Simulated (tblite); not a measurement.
# Geometry relaxation, with input and output: C$_{5}$H$_{16}$BPS (part 1 of 3)

System: C$_{5}$H$_{16}$BPS, SMILES CC(C)(C)CS[BH2-][PH3+].
Method: GFN2-xTB geometry optimisation, gas phase (tblite 0.8.0).

It belongs to a series of runs on one base structure; here: H on C replaced by tBu.

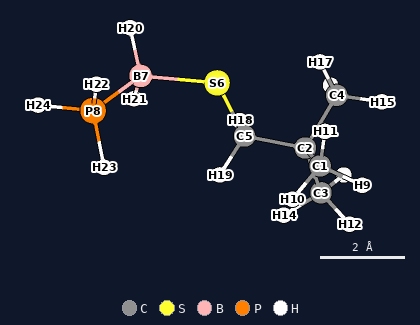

Fig. 1: The starting structure (ball-and-stick view, seen at a tilt; atoms are numbered from 1 in the order of the input).

**The input**
```
{"job": {"kind": "relax", "xc": "GFN2-xTB", "basis": "xTB"}, "charge": 0, "multiplicity": 1}
C     -1.627800     0.995000     0.967700
C     -1.484600     0.052800    -0.189000
C     -2.286700     0.561100    -1.340200
C     -1.999100    -1.339700     0.161600
C     -0.067500    -0.115600    -0.663700
S      1.066700    -0.731000     0.563000
B      2.766300    -0.847700    -0.270800
P      3.928100     0.570900     0.185000
H     -2.710100     1.266400     1.017400
H     -1.095300     1.953500     0.802800
H     -1.398700     0.549900     1.953100
H     -3.019000     1.342000    -1.060300
H     -2.891300    -0.257700    -1.777700
H     -1.641500     0.969200    -2.165300
H     -3.029800    -1.246600     0.575000
H     -2.022700    -1.986800    -0.699200
H     -1.298700    -1.725000     0.943400
H     -0.098000    -0.894500    -1.488000
H      0.317100     0.854600    -1.062000
H      3.236700    -1.918200    -0.019800
H      2.574100    -0.787100    -1.438000
H      4.257500     0.535200     1.557000
H      3.398300     1.819000    -0.147100
H      5.114200     0.400000    -0.563800
```

The first line tells a small driver script what to run in tblite; the rest is the geometry in Å.

Run on 1 CPU thread, shared host.

Launched with:
```bash
OMP_NUM_THREADS=1 python <driver script> task.json out
```

**Output**
```
step      E/eV     max force
  0    -703.28349    2.482
  1    -703.57592    0.935
  2    -703.70483    0.690
  3    -703.83471    0.984
  4    -703.92825    0.621
  5    -703.96013    0.456
  6    -703.97805    0.292
  7    -703.99257    0.297
  8    -704.00668    0.371
  9    -704.01981    0.414
 10    -704.03117    0.289
 11    -704.04098    0.257
 12    -704.04891    0.232
 13    -704.05456    0.172
 14    -704.05945    0.155
 15    -704.06518    0.205
 16    -704.07242    0.314
 17    -704.08040    0.300
 18    -704.08718    0.196
 19    -704.09242    0.166
 20    -704.09766    0.184
 21    -704.10373    0.255
 22    -704.10965    0.220
 23    -704.11446    0.191
 24    -704.11886    0.173
 25    -704.12458    0.227
 26    -704.13286    0.330
 27    -704.14216    0.289
 28    -704.14943    0.199
 29    -704.15481    0.207
 30    -704.16130    0.214
 31    -704.17130    0.335
 32    -704.18318    0.338
 33    -704.19108    0.284
 34    -704.19626    0.287
 35    -704.20160    0.264
 36    -704.20877    0.221
 37    -704.21597    0.187
 38    -704.22486    0.210
 39    -704.23238    0.238
 40    -704.24035    0.224
 41    -704.24934    0.188
 42    -704.25795    0.189
 43    -704.26255    0.182
 44    -704.26507    0.180
 45    -704.26907    0.115
 46    -704.27286    0.083
 47    -704.27592    0.099
 48    -704.27800    0.119
 49    -704.27993    0.099
 50    -704.28222    0.105
 51    -704.28504    0.110
 52    -704.28730    0.128
 53    -704.28957    0.126
 54    -704.29188    0.090
 55    -704.29387    0.066
 56    -704.29518    0.058
 57    -704.29599    0.061
 58    -704.29666    0.052
 59    -704.29741    0.050
 60    -704.29835    0.061
 61    -704.29938    0.066
 62    -704.30035    0.070
 63    -704.30123    0.062
 64    -704.30218    0.068
 65    -704.30341    0.091
 66    -704.30481    0.100
 67    -704.30600    0.084
 68    -704.30679    0.060
 69    -704.30741    0.072
 70    -704.30804    0.048
 71    -704.30889    0.048
 72    -704.30972    0.070
 73    -704.31076    0.098
 74    -704.31196    0.089
 75    -704.31319    0.068
 76    -704.31417    0.054
 77    -704.31497    0.066
 78    -704.31585    0.079
 79    -704.31699    0.076
 80    -704.31832    0.089
 81    -704.31958    0.087
 82    -704.32069    0.091
 83    -704.32171    0.082
 84    -704.32263    0.075
 85    -704.32331    0.064
 86    -704.32371    0.064
 87    -704.32420    0.056
 88    -704.32474    0.057
 89    -704.32529    0.068
 90    -704.32575    0.052
 91    -704.32612    0.043
 92    -704.32643    0.053
 93    -704.32680    0.051
 94    -704.32731    0.062
 95    -704.32793    0.057
 96    -704.32854    0.057
 97    -704.32913    0.048
 98    -704.32982    0.069
 99    -704.33062    0.071
100    -704.33148    0.057
101    -704.33238    0.063
102    -704.33331    0.063
103    -704.33445    0.094
104    -704.33591    0.099
105    -704.33758    0.084
106    -704.33900    0.084
107    -704.33998    0.080
108    -704.34071    0.082
109    -704.34142    0.051
110    -704.34228    0.070
111    -704.34298    0.091
112    -704.34380    0.088
113    -704.34446    0.058
114    -704.34504    0.046
115    -704.34568    0.077
116    -704.34653    0.103
117    -704.34752    0.096
118    -704.34840    0.065
119    -704.34904    0.050
120    -704.34953    0.067
121    -704.34999    0.067
122    -704.35034    0.032
123    -704.35051    0.025
124    -704.35063    0.025
125    -704.35077    0.032
126    -704.35095    0.029
127    -704.35111    0.021
128    -704.35124    0.021
129    -704.35137    0.025
130    -704.35154    0.027
131    -704.35173    0.031
132    -704.35192    0.025
133    -704.35209    0.028
134    -704.35224    0.025
135    -704.35237    0.028
136    -704.35249    0.027
137    -704.35262    0.026
138    -704.35280    0.033
139    -704.35305    0.032
140    -704.35333    0.034
141    -704.35360    0.028
142    -704.35384    0.033
143    -704.35408    0.032
144    -704.35435    0.034
145    -704.35464    0.037
146    -704.35490    0.030
147    -704.35513    0.030
148    -704.35536    0.026
149    -704.35560    0.030
150    -704.35585    0.038
151    -704.35605    0.033
152    -704.35621    0.025
153    -704.35634    0.024
154    -704.35647    0.039
155    -704.35659    0.045
156    -704.35670    0.032
157    -704.35678    0.023
158    -704.35687    0.025
159    -704.35698    0.043
160    -704.35715    0.061
161    -704.35739    0.063
162    -704.35767    0.045
163    -704.35795    0.042
164    -704.35818    0.049
165    -704.35839    0.047
166    -704.35862    0.041
167    -704.35889    0.038
168    -704.35918    0.040
169    -704.35944    0.043
170    -704.35964    0.037
171    -704.35982    0.031
172    -704.36002    0.032
173    -704.36024    0.034
174    -704.36043    0.028
175    -704.36059    0.029
176    -704.36075    0.026
177    -704.36094    0.031
178    -704.36113    0.028
179    -704.36130    0.021
180    -704.36142    0.021
181    -704.36153    0.021
182    -704.36165    0.024
183    -704.36177    0.020
184    -704.36186    0.015
185    -704.36192    0.014
186    -704.36197    0.013
187    -704.36201    0.016
188    -704.36205    0.014
189    -704.36209    0.015
190    -704.36212    0.012
191    -704.36215    0.011
192    -704.36217    0.010
193    -704.36219    0.011
194    -704.36221    0.011
195    -704.36224    0.013
196    -704.36228    0.013
197    -704.36231    0.014
198    -704.36235    0.014
199    -704.36238    0.013
200    -704.36242    0.014
201    -704.36244    0.011
202    -704.36245    0.007
```

**Trajectory as extended XYZ (Å, eV, eV/Å), 20 of the 203 frames kept, from step=0 to step=202**
```
24
Properties=species:S:1:pos:R:3:forces:R:3 step=0 energy=-703.28349
C    -1.6278    0.9950    0.9677   -1.0590   0.9910   1.0500
C    -1.4846    0.0528   -0.1890    0.0770  -0.7640   0.1270
C    -2.2867    0.5611   -1.3402   -1.0760   0.7060  -2.1220
C    -1.9991   -1.3397    0.1616   -0.2150   0.1920   1.6860
C    -0.0675   -0.1156   -0.6637    0.5770   0.0070  -1.7930
S     1.0667   -0.7310    0.5630    0.3640  -0.0770   1.5660
B     2.7663   -0.8477   -0.2708   -0.4240  -0.8810  -0.7720
P     3.9281    0.5709    0.1850   -0.3900  -0.8930  -0.0480
H    -2.7101    1.2664    1.0174    0.6350  -0.1040   0.1940
H    -1.0953    1.9535    0.8028   -0.0400  -0.7180   0.2260
H    -1.3987    0.5499    1.9531    0.3510   0.2790  -0.6650
H    -3.0190    1.3420   -1.0603    0.4900  -0.2870  -0.1330
H    -2.8913   -0.2577   -1.7777    0.3670   0.4460   0.0200
H    -1.6415    0.9692   -2.1653   -0.6450  -0.2380   0.7140
H    -3.0298   -1.2466    0.5750    0.7280  -0.2630  -0.1770
H    -2.0227   -1.9868   -0.6992    0.1170  -0.1990  -0.0920
H    -1.2987   -1.7250    0.9434   -0.8150  -0.0880  -0.6010
H    -0.0980   -0.8945   -1.4880    0.2550   0.9260   0.5110
H     0.3171    0.8546   -1.0620   -0.1010  -0.6080   0.1130
H     3.2367   -1.9182   -0.0198    0.2290   0.2900   0.2450
H     2.5741   -0.7871   -1.4380    0.0860   0.2070  -0.3460
H     4.2575    0.5352    1.5570    0.1790   0.5850  -0.7520
H     3.3983    1.8190   -0.1471    0.6340  -0.1250   0.3760
H     5.1142    0.4000   -0.5638   -0.3230   0.6160   0.6740
24
Properties=species:S:1:pos:R:3:forces:R:3 step=11 energy=-704.04098
C    -1.6454    1.0107    0.9720    0.0230  -0.1260  -0.1310
C    -1.5151    0.0399   -0.2125    0.0660   0.0490  -0.0360
C    -2.3294    0.5702   -1.4175    0.0390  -0.0500   0.1220
C    -2.0241   -1.3479    0.2072    0.0360   0.1520  -0.1100
C    -0.0529   -0.0921   -0.6662    0.0790  -0.0700   0.2340
S     1.0926   -0.6654    0.6580    0.0330   0.0320   0.0920
B     2.6842   -0.9769   -0.3591    0.0020   0.0770   0.0530
P     3.8634    0.4917    0.1530    0.0120   0.0470  -0.0570
H    -2.6875    1.2819    1.1138   -0.0750  -0.0270   0.0470
H    -1.0810    1.9253    0.7996    0.0320  -0.0690  -0.0190
H    -1.2926    0.5373    1.8841    0.1410   0.0510  -0.0360
H    -3.0275    1.3375   -1.1046   -0.0750   0.0810   0.0570
H    -2.9057   -0.2219   -1.8801   -0.0100  -0.1530  -0.0570
H    -1.6886    0.9990   -2.1817    0.0910   0.0520  -0.0020
H    -3.0325   -1.2823    0.6070   -0.0300   0.0180  -0.0390
H    -2.0239   -2.0189   -0.6522   -0.0210   0.0090   0.0950
H    -1.3742   -1.7663    0.9724   -0.0030   0.0360  -0.0220
H     0.0182   -0.8431   -1.4496   -0.0260   0.0130  -0.1430
H     0.3511    0.8556   -1.0266   -0.1180   0.0480  -0.0280
H     3.2477   -1.9648   -0.0276   -0.0260  -0.0280   0.0240
H     2.5112   -0.8563   -1.5247   -0.0370  -0.0250  -0.0280
H     4.2795    0.6439    1.4630   -0.1160  -0.0980  -0.0050
H     3.4989    1.8108   -0.0577   -0.0610  -0.0950  -0.0190
H     5.1219    0.5520   -0.4289    0.0470   0.0760   0.0090
24
Properties=species:S:1:pos:R:3:forces:R:3 step=21 energy=-704.10373
C    -1.6025    0.9934    0.9604    0.0020   0.0070  -0.0250
C    -1.5095    0.0291   -0.2209    0.1770   0.0120   0.0080
C    -2.3120    0.5614   -1.4224   -0.0050  -0.0010   0.0310
C    -2.0413   -1.3386    0.2068    0.0550   0.0580  -0.0130
C    -0.0440   -0.0738   -0.6510    0.2280  -0.0380   0.1080
S     1.1325   -0.5788    0.6887   -0.0480   0.0100  -0.1550
B     2.6691   -1.0007   -0.3723    0.0030   0.0690   0.0300
P     3.8639    0.4736    0.0948   -0.0750   0.0400   0.0280
H    -2.6408    1.2128    1.1899   -0.0410   0.0220   0.0670
H    -1.0849    1.9212    0.7282   -0.0560   0.0490   0.0310
H    -1.1333    0.5442    1.8316    0.0170   0.0580   0.0130
H    -3.0468    1.2884   -1.0974   -0.1190   0.0540   0.0370
H    -2.8369   -0.2458   -1.9208   -0.0100  -0.0760  -0.0820
H    -1.6690    1.0439   -2.1531    0.0400   0.0490  -0.0080
H    -3.0592   -1.2387    0.5766    0.0090  -0.0480   0.0090
H    -2.0369   -2.0403   -0.6259    0.0230   0.0250   0.0310
H    -1.4078   -1.7310    0.9978   -0.0490  -0.0680   0.0240
H     0.0699   -0.8064   -1.4498   -0.0170   0.0260   0.0030
H     0.3050    0.9041   -0.9912    0.0040  -0.0420  -0.0900
H     3.2110   -1.9857   -0.0099    0.0070  -0.0760   0.0060
H     2.4359   -0.9203   -1.5265    0.0160  -0.0630  -0.0870
H     4.1445    0.5529    1.4427   -0.0250  -0.0130   0.0180
H     3.4139    1.7676   -0.0703   -0.0760  -0.0190  -0.0100
H     5.1673    0.6873   -0.3650   -0.0610  -0.0360   0.0270
24
Properties=species:S:1:pos:R:3:forces:R:3 step=32 energy=-704.18318
C    -1.5441    1.0360    0.9722   -0.0070   0.0720   0.0130
C    -1.4478    0.0620   -0.2012    0.2100  -0.0200  -0.0370
C    -2.2711    0.5611   -1.3928   -0.0870   0.0880  -0.1050
C    -1.9922   -1.3036    0.2237    0.0450   0.0100   0.0160
C     0.0009   -0.0409   -0.6877    0.3110  -0.0880   0.0990
S     1.1978   -0.5166    0.6402   -0.1150  -0.1240  -0.2380
B     2.6899   -1.0900   -0.4462   -0.0500  -0.0030   0.0670
P     3.7241    0.4457    0.0853   -0.0080  -0.0850  -0.0080
H    -2.5714    1.1021    1.3177   -0.0630  -0.0100   0.0430
H    -1.2172    2.0345    0.6940    0.0300   0.0240  -0.1230
H    -0.9202    0.7011    1.7958    0.0080  -0.0770  -0.0040
H    -3.1287    1.1292   -1.0546   -0.1630   0.0360   0.0530
H    -2.6308   -0.2767   -1.9828    0.0210  -0.0050  -0.0850
H    -1.6794    1.2024   -2.0414   -0.0190   0.0680   0.0000
H    -3.0343   -1.1884    0.5172    0.0390  -0.0970   0.0260
H    -1.9367   -2.0088   -0.6028   -0.0160  -0.0060  -0.0140
H    -1.4300   -1.7230    1.0546    0.0230   0.1310   0.0240
H     0.0966   -0.8044   -1.4674   -0.0910   0.1420   0.1460
H     0.3479    0.9218   -1.0888   -0.0990  -0.1620   0.0910
H     3.1952   -2.0616   -0.0063    0.0570  -0.0370   0.0050
H     2.4597   -1.0964   -1.6060   -0.0180   0.0480   0.0600
H     3.8873    0.4662    1.4534   -0.0150   0.0400  -0.0100
H     3.1451    1.6833   -0.0863    0.0090  -0.0130  -0.0260
H     5.0477    0.7850   -0.2489   -0.0040   0.0690   0.0070
24
Properties=species:S:1:pos:R:3:forces:R:3 step=43 energy=-704.26255
C    -1.5101    1.0891    0.9529    0.0470  -0.0330  -0.0090
C    -1.4168    0.1028   -0.2095    0.0160  -0.0060  -0.0080
C    -2.2675    0.6042   -1.3848    0.0680  -0.0740   0.0660
C    -1.9277   -1.2654    0.2470    0.0260   0.0280  -0.0370
C     0.0278   -0.0579   -0.7000   -0.0010  -0.0480  -0.0100
S     1.1613   -0.7083    0.5957    0.1370   0.0190  -0.0990
B     2.7090   -1.2001   -0.4597   -0.1210  -0.0120   0.0090
P     3.6260    0.4063    0.1007   -0.0160  -0.0300  -0.0090
H    -2.5050    1.0592    1.3890   -0.0240   0.0220  -0.0100
H    -1.3090    2.1015    0.6214    0.0510   0.1230  -0.0540
H    -0.7907    0.8240    1.7205    0.0500  -0.0250   0.0590
H    -3.2295    0.9442   -1.0239   -0.1720   0.0160   0.0560
H    -2.4336   -0.1960   -2.0966   -0.0010  -0.0840  -0.1250
H    -1.7940    1.4297   -1.9075    0.0890   0.0760   0.0360
H    -2.9805   -1.2199    0.5184    0.0460   0.0170  -0.0130
H    -1.7997   -1.9863   -0.5568   -0.0710  -0.0810   0.0300
H    -1.3502   -1.6019    1.1048   -0.0560  -0.0080  -0.0090
H     0.0440   -0.7989   -1.4989    0.0350   0.0440  -0.0760
H     0.4320    0.8861   -1.0839   -0.0190  -0.0580   0.1320
H     3.2574   -2.1547   -0.0191   -0.0520   0.1140  -0.0550
H     2.4846   -1.1843   -1.6231    0.0390  -0.0250   0.0990
H     3.6987    0.4703    1.4730    0.0180   0.0510   0.0140
H     2.9378    1.5732   -0.1503    0.0040  -0.0010   0.0160
H     4.9238    0.9026   -0.1683   -0.0920  -0.0260  -0.0030
```

Run time: the GFN2-xTB geometry optimisation behind this (24 atoms in its input) needed 1.9 s of wall time on one thread of Arm Neoverse V1, with a peak memory of 0.18 GiB. The machine was shared, so the time is rough.
